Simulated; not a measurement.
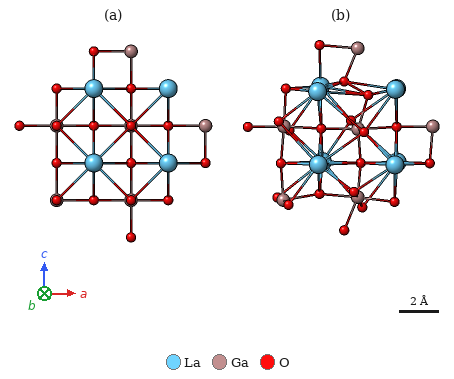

Left: perfect LaGaO₃. Right: the same region with a pair of point defects, after relaxing the atoms in a supercell of 40 sites. Style: ball-and-stick. Shown: the atoms within 5.2 Å of one point, in a slice 5.0 Å thick across the line of sight, along the b axis.

All numbers below come from DFT, PBEsol, PAW, plane waves. Settings: plane-wave cutoff 420 eV; k-point mesh 1 × 1 × 1; mesh shifted by (0.25, 0.25, 0.25); no spin polarisation. Fermi-Dirac smearing of 0.01 eV. The axes drawn are those of the host's conventional cell.

Which defect is it?

A gallium atom is replaced by oxygen and an extra gallium atom is put between the host's atoms (an interstitial), the two sites 2.7 Å apart.

The charge state of the cell is 0.

What does the relaxation do around it?

In the host the Ga atom has 6 O at 1.93 Å; the O atom ends with 1 O at 1.43 Å. The Ga atom starts at a place that has, in the undisturbed host, about 2 La at 1.93 to 1.94 Å, 4 O at 1.93 Å around it and ends with 6 O at 1.83 to 2.04 Å. Of the host's atoms, an oxygen atom moves furthest from its site, by 0.82 Å. The O atom itself moves about 1.70 Å from where it was put, the exact value depending on how a shift of the host is counted. The Ga atom itself moves about 2.63 Å from where it was put, the exact value depending on how a shift of the host is counted.

Limits of the set-up: the periodic images lie only 7.7 Å apart, so the values are limited by the cell's size.

The PBEsol relaxation behind this (41 atoms in its input) took 19 s on one NVIDIA GB300 GPU, with 8 threads of Arm Neoverse V2. The command was `dft run in.yaml --threads 8 --pin off --max-ram 118750MiB --runs-dir r --events-out ev --progress --plain --backend cuda --devices 0,`. The machine was shared, and the program was a development build.
